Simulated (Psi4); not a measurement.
SiNH$_{2}$F$_{2}$: energy and gradient calculation

- system: SiNH$_{2}$F$_{2}$, multiplicity 2
- method: wB97X-D/def2-SVPD, UKS (Psi4 1.11)

The geometry comes from this level: PBE0-D4/def2-TZVP.

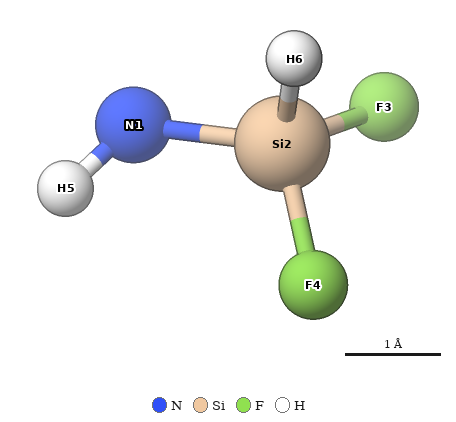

**Figure 1.** The structure (ball-and-stick view, seen at a tilt; atoms are numbered from 1 in the order of the input). Bond lengths as drawn: F–Si 1.58 to 1.59 Å, H–N 1.02 Å, H–Si 1.47 Å and N–Si 1.73 Å.

### Input (calc.dat)
```
memory 1.6 GB

molecule {
  0 2
  N     -0.025400     1.001700    -0.903700
  Si     0.188000    -0.244900     0.273000
  F      1.578700    -0.941400    -0.004700
  F     -0.908600    -1.390200     0.207400
  H     -0.977800     1.156700    -1.236500
  H      0.187200     0.354100     1.618300
  symmetry c1
}

set globals {
  basis def2-SVPD
  reference uks
  scf_type df
}

gradient("wb97x-d")
```

Run on 1 thread of Intel Xeon @ 2.90GHz (Ice Lake), 64 GiB of memory available, shared host.

Launch command:
```bash
psi4 -n 1 calc.dat calc.out
```

### Log
```
Psi4 1.11 release

gradient() will perform analytic gradient computation.

   => Loading Basis Set <=

    Name: DEF2-SVPD
    Role: ORBITAL
    Keyword: BASIS

   => WB97X-D: Empirical Dispersion <=

    Chai and Head-Gordon Dispersion Correction

        s6 =       1.000000

         ---------------------------------------------------------
                                   SCF
                              UKS Reference
                        1 Threads,   1525 MiB Core
         ---------------------------------------------------------

  ==> Geometry <==

    Molecular point group: c1
    Full point group: C1

    Geometry (in Angstrom), charge = 0, multiplicity = 2:

       Center              X                  Y                   Z               Mass
    ------------   -----------------  -----------------  -----------------  -----------------
         N           -0.230760690829     1.435870729442    -0.894173353956    14.003074004430
         SI          -0.017360690829     0.189270729442     0.282526646044    27.976926534650
         F            1.373339309171    -0.507229270558     0.004826646044    18.998403162730
         F           -1.113960690829    -0.956029270558     0.216926646044    18.998403162730
         H           -1.183160690829     1.590870729442    -1.226973353956     1.007825032230
         H           -0.018160690829     0.788270729442     1.627826646044     1.007825032230

  Running in c1 symmetry.

  Rotational constants: A =      0.23946  B =      0.22821  C =      0.13326 [cm^-1]
  Rotational constants: A =   7178.93790  B =   6841.48720  C =   3994.93146 [MHz]
  Nuclear repulsion =  175.745953143268252

  Charge       = 0
  Multiplicity = 2
  Electrons    = 41
  Nalpha       = 21
  Nbeta        = 20

  ==> Algorithm <==

  SCF Algorithm Type is DF.
  DIIS enabled.
  MOM disabled.
  Fractional occupation disabled.
  Guess Type is SAD.
  Energy threshold   = 1.00e-08
  Density threshold  = 1.00e-08
  Integral threshold = 1.00e-12

  ==> Primary Basis <==

  Basis Set: DEF2-SVPD
    Blend: DEF2-SVPD
    Number of shells: 44
    Number of basis functions: 106
    Number of Cartesian functions: 114
    Spherical Harmonics?: true
    Max angular momentum: 2

  ==> DFT Potential <==

   => LibXC <=

    Version 7.1.2

   => Composite Functional: WB97X-D <=

    wB97X-D Hyb-GGA Exchange-Correlation Functional

    Deriv               =              1
    GGA                 =           TRUE
    Meta                =          FALSE

    Exchange Hybrid     =           TRUE
    MP2 Hybrid          =          FALSE

   => Exchange-Correlation Functionals <=

    1.0000   wB97X-D range-separated functional

   => Exact (HF) Exchange <=

    0.7780            HF,LR [omega = 0.2000]
    0.2220               HF

   => LibXC Density Thresholds  <==

    XC_HYB_GGA_XC_WB97X_D:  1.00E-14

   => Molecular Quadrature <=

    Radial Scheme          =       TREUTLER
    Pruning Scheme         =           NONE
    Nuclear Scheme         =       TREUTLER

    Blocking Scheme        =         OCTREE
    BS radius alpha        =              1
    Pruning alpha          =              1
    Radial Points          =             75
    Spherical Points       =            302
    Total Points           =         131274
    Total Blocks           =           1061
    Max Points             =            256
    Max Functions          =            105
    Weights Tolerance      =       1.00E-15

   => Loading Basis Set <=

    Name: (DEF2-SVPD AUX)
    Role: JKFIT
    Keyword: DF_BASIS_SCF

  ==> Integral Setup <==

  DFHelper Memory: AOs need 0.103 GiB; user supplied 0.768 GiB.
  SCF_SUBTYPE=INCORE selected. In-core MEM_DF algorithm will be used.
  Using in-core AOs.

  ==> MemDFJK: Density-Fitted J/K Matrices <==

    J tasked:                   Yes
    K tasked:                   Yes
    wK tasked:                  Yes
    Omega:                2.000E-01
    Memory [MiB]:               786
    Algorithm:                 Core
    Schwarz Cutoff:           1E-12
    Mask sparsity (%):       0.1958
    Fitting Condition:        1E-10

   => Auxiliary Basis Set <=

  Basis Set: (DEF2-SVPD AUX)
    Blend: DEF2-UNIVERSAL-JKFIT
    Number of shells: 125
    Number of basis functions: 395
    Number of Cartesian functions: 474
    Spherical Harmonics?: true
    Max angular momentum: 4

  Cached 100.0% of DFT collocation blocks in 0.350 [GiB].

  Minimum eigenvalue in the overlap matrix is 5.2450904068E-04.
  Reciprocal condition number of the overlap matrix is 7.0704208923E-05.
    Using symmetric orthogonalization.

  ==> Pre-Iterations <==

  SCF Guess: Superposition of Atomic Densities via on-the-fly atomic UHF (no occupation information).

   -------------------------
    Irrep   Nso     Nmo
   -------------------------
     A        106     106
   -------------------------
    Total     106     106
   -------------------------

  ==> Iterations <==

                           Total Energy        Delta E     RMS |[F,P]|

   @DF-UKS iter SAD:  -544.07586984906720   -5.44076e+02   0.00000e+00
   @DF-UKS iter   1:  -544.67317803957872   -5.97308e-01   6.07626e-03 ADIIS/DIIS
   @DF-UKS iter   2:  -544.67543442328224   -2.25638e-03   6.51494e-03 ADIIS/DIIS
   @DF-UKS iter   3:  -544.84794395212759   -1.72510e-01   4.23435e-04 ADIIS/DIIS
   @DF-UKS iter   4:  -544.84997994042396   -2.03599e-03   3.21964e-04 ADIIS/DIIS
   @DF-UKS iter   5:  -544.85087692249272   -8.96982e-04   7.71644e-05 DIIS
   @DF-UKS iter   6:  -544.85112099478579   -2.44072e-04   3.96313e-05 DIIS
   @DF-UKS iter   7:  -544.85121977018764   -9.87754e-05   2.52124e-05 DIIS
   @DF-UKS iter   8:  -544.85126160095456   -4.18308e-05   2.07713e-05 DIIS
   @DF-UKS iter   9:  -544.85129686750895   -3.52666e-05   1.69487e-05 DIIS
   @DF-UKS iter  10:  -544.85133253973606   -3.56722e-05   1.08201e-05 DIIS
   @DF-UKS iter  11:  -544.85135612955753   -2.35898e-05   4.08645e-06 DIIS
   @DF-UKS iter  12:  -544.85135854324164   -2.41368e-06   1.26715e-06 DIIS
   @DF-UKS iter  13:  -544.85135865490486   -1.11663e-07   3.94615e-07 DIIS
   @DF-UKS iter  14:  -544.85135865996460   -5.05975e-09   2.01940e-07 DIIS
   @DF-UKS iter  15:  -544.85135866042344   -4.58840e-10   8.07191e-08 DIIS
   @DF-UKS iter  16:  -544.85135866046937   -4.59295e-11   3.18991e-08 DIIS
   @DF-UKS iter  17:  -544.85135866047858   -9.20863e-12   7.50806e-09 DIIS
  Energy and wave function converged.

  ==> Post-Iterations <==

   Electrons on quadrature grid:
      Nalpha   =   20.9999716325 ; deviation = -2.837e-05
      Nbeta    =   19.9999714258 ; deviation = -2.857e-05
      Ntotal   =   40.9999430583 ; deviation = -5.694e-05

   @Spin Contamination Metric:   3.577499212E-03
   @S^2 Expected:                7.500000000E-01
   @S^2 Observed:                7.535774992E-01
   @S   Expected:                5.000000000E-01
   @S   Observed:                5.000000000E-01

    Orbital Energies [Eh]
    ---------------------

    Alpha Occupied:

       1A    -66.376138     2A    -24.836820     3A    -24.834167
       4A    -14.499233     5A     -5.494684     6A     -3.845501
       7A     -3.843458     8A     -3.840993     9A     -1.309521
      10A     -1.288398    11A     -0.967570    12A     -0.682291
      13A     -0.611082    14A     -0.595931    15A     -0.587903
      16A     -0.553347    17A     -0.541194    18A     -0.528483
      19A     -0.486533    20A     -0.436494    21A     -0.422059

    Alpha Virtual:

      22A      0.078533    23A      0.100665    24A      0.109270
      25A      0.129204    26A      0.165327    27A      0.180502
      28A      0.184923    29A      0.216972    30A      0.229511
      31A      0.236011    32A      0.251826    33A      0.257047
      34A      0.261768    35A      0.283082    36A      0.287358
      37A      0.308845    38A      0.313425    39A      0.318135
      40A      0.338464    41A      0.351707    42A      0.374577
      43A      0.417703    44A      0.435709    45A      0.453639
      46A      0.459402    47A      0.487643    48A      0.502591
      49A      0.526164    50A      0.537991    51A      0.572098
      52A      0.592651    53A      0.608341    54A      0.647689
      55A      0.690902    56A      0.711312    57A      0.728999
      58A      0.743668    59A      0.752451    60A      0.777120
      61A      0.797581    62A      0.835538    63A      0.878888
      64A      0.889425    65A      0.938795    66A      0.956792
      67A      1.007636    68A      1.033720    69A      1.048740
      70A      1.058544    71A      1.072054    72A      1.097560
      73A      1.137532    74A      1.167814    75A      1.222248
      76A      1.367158    77A      1.484586    78A      1.523599
      79A      1.601836    80A      1.644311    81A      1.689305
      82A      1.800731    83A      1.844081    84A      1.856560
      85A      1.865185    86A      1.879703    87A      2.011845
      88A      2.126055    89A      2.181154    90A      2.264923
      91A      2.290369    92A      2.427971    93A      2.561437
      94A      2.622425    95A      2.789251    96A      3.371405
      97A      3.405032    98A      3.411994    99A      3.412956
     100A      3.420108   101A      3.440675   102A      3.454624
     103A      3.468124   104A      3.479058   105A      3.625678
     106A      3.728797

    Beta Occupied:

       1A    -66.376297     2A    -24.836780     3A    -24.833970
       4A    -14.483739     5A     -5.494870     6A     -3.845653
       7A     -3.843650     8A     -3.841273     9A     -1.309126
      10A     -1.288040    11A     -0.911221    12A     -0.678160
      13A     -0.608307    14A     -0.590785    15A     -0.583233
      16A     -0.548838    17A     -0.537761    18A     -0.527225
      19A     -0.472122    20A     -0.399318

    Beta Virtual:

      21A     -0.093801    22A      0.081349    23A      0.102503
      24A      0.116720    25A      0.131593    26A      0.168236
      27A      0.181725    28A      0.194376    29A      0.218449
      30A      0.232344    31A      0.239623    32A      0.253055
      33A      0.258169    34A      0.269938    35A      0.284529
      36A      0.287614    37A      0.309674    38A      0.313911
      39A      0.320892    40A      0.341955    41A      0.358195
      42A      0.375881    43A      0.418568    44A      0.437035
      45A      0.456797    46A      0.463267    47A      0.488305
      48A      0.506394    49A      0.530803    50A      0.541064
      51A      0.575959    52A      0.594512    53A      0.614170
      54A      0.650284    55A      0.691045    56A      0.714956
      57A      0.731093    58A      0.744795    59A      0.753438
      60A      0.777909    61A      0.797786    62A      0.839791
      63A      0.880716    64A      0.890739    65A      0.939767
      66A      0.962493    67A      1.009391    68A      1.036032
      69A      1.048822    70A      1.064525    71A      1.074400
      72A      1.103118    73A      1.174836    74A      1.190882
      75A      1.228110    76A      1.379660    77A      1.489731
      78A      1.526083    79A      1.606073    80A      1.647871
      81A      1.691683    82A      1.808327    83A      1.846065
      84A      1.857386    85A      1.868431    86A      1.882364
      87A      2.015659    88A      2.127143    89A      2.206842
      90A      2.267132    91A      2.294162    92A      2.498436
      93A      2.616329    94A      2.686025    95A      2.818795
      96A      3.388084    97A      3.405723    98A      3.412425
      99A      3.413396   100A      3.420576   101A      3.440901
     102A      3.454829   103A      3.468924   104A      3.482283
     105A      3.626612   106A      3.729365

    Final Occupation by Irrep:
              A
    DOCC [    20 ]
    SOCC [     1 ]
    NA   [    21 ]
    NB   [    20 ]

  @DF-UKS Final Energy:  -544.85135866047858

   => Energetics <=

    Nuclear Repulsion Energy =            175.7459531432682525
    One-Electron Energy =               -1104.3968696657614146
    Two-Electron Energy =                 419.1409700870927395
    DFT Exchange-Correlation Energy =     -35.3401364046129487
    Empirical Dispersion Energy =          -0.0012758204652138
    VV10 Nonlocal Energy =                  0.0000000000000000
    Total Energy =                       -544.8513586604785814

  UHF NO Occupations:
  HONO-2 :   19  A 1.9996345
  HONO-1 :   20  A 1.9990287
  HONO-0 :   21  A 1.0000000
  LUNO+0 :   22  A 0.0009713
  LUNO+1 :   23  A 0.0003655
  LUNO+2 :   24  A 0.0002783
  LUNO+3 :   25  A 0.0001714

Computation Completed

Properties will be evaluated at   0.000000,   0.000000,   0.000000 [a0]

Properties computed using the SCF density matrix

 Multipole Moments:

 ------------------------------------------------------------------------------------
     Multipole            Electronic (a.u.)      Nuclear  (a.u.)        Total (a.u.)
 ------------------------------------------------------------------------------------

 L = 1.  Multiply by 2.5417464519 to convert [e a0] to [Debye]
 Dipole X            :          0.7570874           -1.3705963           -0.6135089
 Dipole Y            :         -3.1739603            3.6106995            0.4367392
 Dipole Z            :         -0.0343349            0.1753524            0.1410175
 Magnitude           :                                                    0.7661725

 ------------------------------------------------------------------------------------

	total time  =         15 seconds =       0.25 minutes

         ------------------------------------------------------------
                                   SCF GRAD
         ------------------------------------------------------------

  ==> Geometry <==

    Molecular point group: c1
    Full point group: C1

    Geometry (in Angstrom), charge = 0, multiplicity = 2:

       Center              X                  Y                   Z               Mass
    ------------   -----------------  -----------------  -----------------  -----------------
         N           -0.230760690829     1.435870729442    -0.894173353956    14.003074004430
         SI          -0.017360690829     0.189270729442     0.282526646044    27.976926534650
         F            1.373339309171    -0.507229270558     0.004826646044    18.998403162730
         F           -1.113960690829    -0.956029270558     0.216926646044    18.998403162730
         H           -1.183160690829     1.590870729442    -1.226973353956     1.007825032230
         H           -0.018160690829     0.788270729442     1.627826646044     1.007825032230

  Nuclear repulsion =  175.745953143268252

  ==> Basis Set <==

  Basis Set: DEF2-SVPD
    Blend: DEF2-SVPD
    Number of shells: 44
    Number of basis functions: 106
    Number of Cartesian functions: 114
    Spherical Harmonics?: true
    Max angular momentum: 2

  ==> DFJKGrad: Density-Fitted SCF Gradients <==

    Gradient:                    1
    J tasked:                  Yes
    K tasked:                  Yes
    wK tasked:                 Yes
    Omega:               2.000E-01
    Integrals threads:           1
    Memory [MiB]:             1144
    Schwarz Cutoff:          1E-12
    Fitting Condition:       1E-10

   => Auxiliary Basis Set <=

  Basis Set: (DEF2-SVPD AUX)
    Blend: DEF2-UNIVERSAL-JKFIT
    Number of shells: 125
    Number of basis functions: 395
    Number of Cartesian functions: 474
    Spherical Harmonics?: true
    Max angular momentum: 4

  ==> DFT Potential <==

   => LibXC <=

    Version 7.1.2

   => Composite Functional: WB97X-D <=

    wB97X-D Hyb-GGA Exchange-Correlation Functional

    Deriv               =              1
    GGA                 =           TRUE
    Meta                =          FALSE

    Exchange Hybrid     =           TRUE
    MP2 Hybrid          =          FALSE

   => Exchange-Correlation Functionals <=

    1.0000   wB97X-D range-separated functional

   => Exact (HF) Exchange <=

    0.7780            HF,LR [omega = 0.2000]
    0.2220               HF

   => LibXC Density Thresholds  <==

    XC_HYB_GGA_XC_WB97X_D:  1.00E-14

   => Molecular Quadrature <=

    Radial Scheme          =       TREUTLER
    Pruning Scheme         =           NONE
    Nuclear Scheme         =       TREUTLER

    Blocking Scheme        =         OCTREE
    BS radius alpha        =              1
    Pruning alpha          =              1
    Radial Points          =             75
    Spherical Points       =            302
    Total Points           =         131274
    Total Blocks           =           1061
    Max Points             =            256
    Max Functions          =            105
    Weights Tolerance      =       1.00E-15

  -Total Gradient:
     Atom            X                  Y                   Z
    ------   -----------------  -----------------  -----------------
       1       -0.000319654976    -0.003434518224     0.003322853270
       2        0.003595827145    -0.027671097124    -0.009545169103
       3       -0.024099312261     0.012342480541     0.004462128189
       4        0.018414440603     0.018773212639     0.001199154729
       5        0.002362391741    -0.001493192351     0.001724249588
       6        0.000129211761    -0.000091280118    -0.000940318412

	total time  =          3 seconds =       0.05 minutes

    Psi4 run time: 0:00:17.64
```

### Key numbers

| quantity | value |
| --- | --- |
| outcome | converged |
| total energy | −544.851359 hartree |
| dispersion energy | −0.001276 hartree |
| basis functions | 106 |
| largest force | 1.516 eV/Å |
| ⟨S²⟩ | 0.754 |
| dipole moment | 1.95 D |
| wall time | 19 s |
| peak memory | 0.66 GiB |
